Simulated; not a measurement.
# Band gap of PtSeS (1T monolayer) from density functionals to GW, part 2 of 2

Wanted: a ladder of band gaps for PtSeS (1T monolayer), from density functionals to G0W0.

Density functionals, hybrids and G0W0, plane waves, PAW. Known limits of the many-body steps: finite bands, screening cutoff and k mesh; no spin-orbit coupling in G0W0; no spin polarisation; screening cutoff under 40 eV in some runs.

So far. Step 3 (LDA+SOC on the 6×6×1 mesh): Over mesh and listed points the gap is 1.352 eV, from k = (0.133, 0.133, 0.000) to k = (0.250, 0.000, 0.000). The least direct gap found is 1.499 eV, at k = (0.200, 0.000, 0.000). On the 6×6×1 mesh alone the same run gives 1.563 eV, so that mesh misses an edge of LDA+SOC: 1.563 − 1.352 = +0.211 eV.

**5. G0W0@LDA, 6×6×1 mesh, 375 empty bands, screening to 65 eV, PAW set soft_1 files**

G0W0 replaces the xc potential by a self-energy built once from the orbitals of the start. Levels are corrected in the window of bands that the input names, at points of the mesh.

This step: G0W0 on LDA, plane waves, PAW; PAW set soft_1.

Input file input.yaml:

```yaml
crystal:
  lattice:
    - [3.5927882683, 0.0, 0.0]
    - [-1.7963941341, 3.1114459108, 0.0]
    - [0.0, 0.0, 28.2]
  atoms:
    - { symbol: Pt, position: [0.0, 0.0, 0.5023654273] }
    - { symbol: S, position: [0.3333333333, 0.6666666667, 0.5443988322] }
    - { symbol: Se, position: [0.6666666667, 0.3333333333, 0.4556011678] }
  periodic: [true, true, false]
kpoints:
  mp_grid: { grid: [6, 6, 1] }
hamiltonian:
  xc: lda
  pseudopotentials: { kind: paw, paw: { folder: soft_1 }, xc_functional: pbe }
scf:
  occupations: { method: fixed }
  convergence: { dr2_threshold: 1.0e-10 }
gw:
  n_empty_bands: 375
  ecut_chi: 65.0
  qp_bands: [v2, c2]
  qp_kpoints: band_edges
  screening: { model: contour_deformation }
```

On the command line:

```console
$ dft run input.yaml --threads 4 --pin off --max-ram 17510MiB --backend cpu --events-out ev --progress --plain --runs-dir out
```

Numbers of over 12 decimals in the logs are rounded to 6 here.

Log:

```text
[...]
Crystal: 3 atoms, lattice volume = 315.241 Å³
Basis set: ecut = 420 eV, 6059 PW (Γ)
Bands: 24, of which v1, the nominal top of the filled ones, is band 20 counted from 1 (19 counted from 0)
Symmetry: 6 space group operations
[...]
k-points: 7 of 36 (time reversal used)
[...]
1    22     -3.3265   -16.3338    -3.2337   -20.4258  0.6960    -2.4216    -2.4682  root
[...]
6    19     -7.2372   -25.3429     3.3671   -21.8482  0.6985    -7.3656    -7.3649  root
     6    20     -6.9502   -25.3900     3.4252   -21.8340  0.6927    -7.0818    -7.0810  root
     6    21     -4.4939   -15.8100    -2.9688   -19.6067  0.7182    -3.6359    -3.6661  root
     6    22     -3.9770   -15.9483    -3.1928   -20.0107  0.7132    -3.0689    -3.1075  root
[key lines of the parts left out:]
SCF converged after 16 iterations
Free energy (F): -18500.074102 eV
Fermi energy:    -6.178058 eV
```

Run time: 2.9 min. Hardware: 4 threads of Arm Neoverse V2, shared host; peak memory 3.5 GiB.

This step gave:

| Property | Result |
| --- | --- |
| bands summed | 395 |
| plane waves in the screening matrix | 391 |
| G0W0 gap over the corrected points | 2.644 eV |
| k of the valence top | 0.1667, 0.1667, 0 |
| k of the conduction bottom | 0.3333, 0.3333, 0 |
| starting gap on the mesh | 1.684 eV |
| Z at the valence top | 0.7090 |
| Z at the conduction bottom | 0.7182 |
| least direct G0W0 gap over the corrected points | 2.792 eV |

Over 6 of 7 irreducible mesh points the G0W0 gap is 2.644 eV, from k = (0.167, 0.167, 0.000) to k = (0.333, 0.333, 0.000). The LDA gap of this run on the mesh is 1.684 eV. The two states that bound the G0W0 gap lie that far apart at the start, so the correction of the gap is 2.644 − 1.684 = +0.960 eV.

**6. Gap and time by level**

Each gap is the least one over the points named; times are wall times on shared hosts, not benchmarks. A G0W0 time includes the run's own self-consistent start. Runs with listed points see these and the mesh alone, so an edge that moves elsewhere is missed. Rows marked * are further runs, not shown as steps, whose inputs differ from the G0W0 step on the same start in the columns given; solver thresholds can differ too.

| level | mesh | files, cutoff | bands summed, screening | points | gap (eV) | valence top | conduction bottom | least direct gap (eV) | time |
| --- | --- | --- | --- | --- | --- | --- | --- | --- | --- |
| LDA | 6×6×1 | soft_1 PAW, 420 eV | - | mesh and path | 1.503 | (0.133, 0.133, 0.000) | (0.250, 0.000, 0.000) | 1.631 | 4.8 s |
| LDA+SOC | 6×6×1 | soft_1 PAW, 420 eV | - | mesh and listed points | 1.352 | (0.133, 0.133, 0.000) | (0.250, 0.000, 0.000) | 1.499 | 16 s |
| HSE06 | 6×6×1 | soft_1 PAW, 420 eV | - | mesh and listed points | 2.346 | (0.133, 0.133, 0.000) | (0.250, 0.000, 0.000) | 2.485 | 88 s |
| G0W0@LDA* | 6×6×1 | soft_1 PAW, 420 eV | 174, 36 eV | 6 of 7 irreducible mesh points | 2.600 | (0.167, 0.167, 0.000) | (0.333, 0.333, 0.000) | 2.759 | 38 s |
| G0W0@LDA | 6×6×1 | soft_1 PAW, 420 eV | 395, 65 eV | 6 of 7 irreducible mesh points | 2.644 | (0.167, 0.167, 0.000) | (0.333, 0.333, 0.000) | 2.792 | 2.9 min |

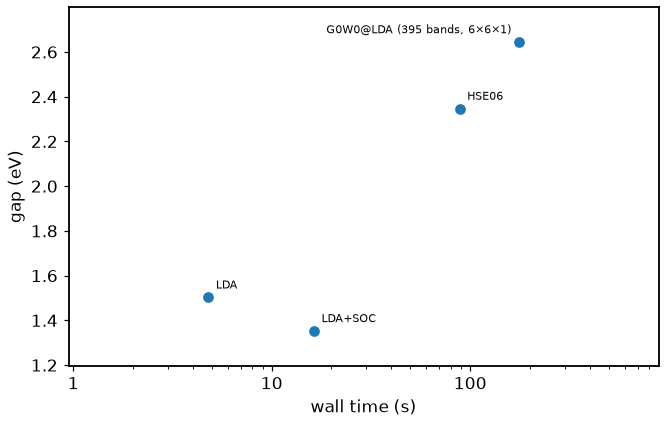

Gap against wall time for the runs shown as steps.

**7. Summary of results**

| Quantity | Value |
| --- | --- |
| LDA, over mesh and path | 1.503 eV |
| LDA+SOC, over mesh and listed points | 1.352 eV |
| HSE06, over mesh and listed points | 2.346 eV |
| G0W0@LDA (395 bands, 6×6×1), over 6 of 7 irreducible mesh points | 2.644 eV |
| known limits | finite bands, screening cutoff and k mesh; no spin-orbit coupling in G0W0; no spin polarisation; screening cutoff under 40 eV in some runs |

**Reading.** The rows run from 1.352 eV (LDA+SOC) to 2.644 eV (G0W0@LDA (395 bands, 6×6×1)). They differ in bands and screening cutoff of G0W0 and the points over which the gap was sought as well as in level, so only pairs that share these are like for like. LDA+SOC against LDA: 1.352 − 1.503 = −0.151 eV, with the same mesh, set of files (read in its fully relativistic form for the spin-orbit run) and cutoff, and both edges at the same k points. The spin-orbit run sees mesh and listed points alone, so its gap is an upper bound: the coupling can move an edge off these points, the more so as this crystal has no centre of inversion, and the change over the zone, its sign included where it is small, is not known. HSE06 against LDA: 2.346 − 1.503 = +0.843 eV, with the same mesh, files and cutoff, and both edges at the same k points. G0W0@LDA (395 bands, 6×6×1) moves the gap of its own start on the mesh by 2.644 − 1.684 = +0.960 eV, between the same two levels. Over mesh and path, LDA puts the valence top at k = (0.133, 0.133, 0.000) and conduction bottom at k = (0.250, 0.000, 0.000), where no G0W0 correction was computed. The G0W0 gap over the whole zone is therefore not known from this run; at its settings it can only be equal to or under the 2.644 eV found, and no correction is carried over from another point. For the start itself the gap is 1.503 eV over mesh and path and 1.684 eV on the mesh of the G0W0 run. What spin-orbit coupling does to the G0W0 levels was not computed, so no sum with the G0W0 gap is formed. For G0W0@LDA: from 174 bands and 36 eV to 395 bands and 65 eV the gap moves by 2.644 − 2.600 = +0.044 eV; bands and screening cutoff rise together, so their parts are not told apart. Two runs can't test a law of convergence, so the limit is not known. The G0W0 runs are scalar-relativistic. The runs have no spin polarisation, and the cell holds Pt; whether a magnetic state lies lower is not shown here. Where d states form a band edge, one-shot GW is known to depend on its start; the orbital character of the edges was not analysed here. No pair of G0W0 runs that differ in the mesh alone is shown (6×6×1 is a supercell whose nearest images lie 22 Å apart), so the error from the mesh is not known here. G0W0 is shown with one set of atomic data (soft_1 PAW), so the error from the files is not known here. A screening cutoff under 40 eV is crude: G0W0@LDA with 174 bands at 36 eV.

[Paths, hosts, dates, memory and timing lines, banners, echoed tables and standing remarks are left out of the program output.]

[Logs are printed without paths, hosts, clocks, repeated set-up lines and the standing remarks that a program may print on its own settings, such as how far it seeks lower states.]

[Runs of the session that timed out or met a known fault of the program may be left out.]

[Cells called generated may have been cut or substituted from an entry of the Crystallography Open Database or the Materials Project.]

[Hosts, paths, dates, database ids (printed as entryN), source tags and the programs' standing remarks are cut or masked in the printed files.]
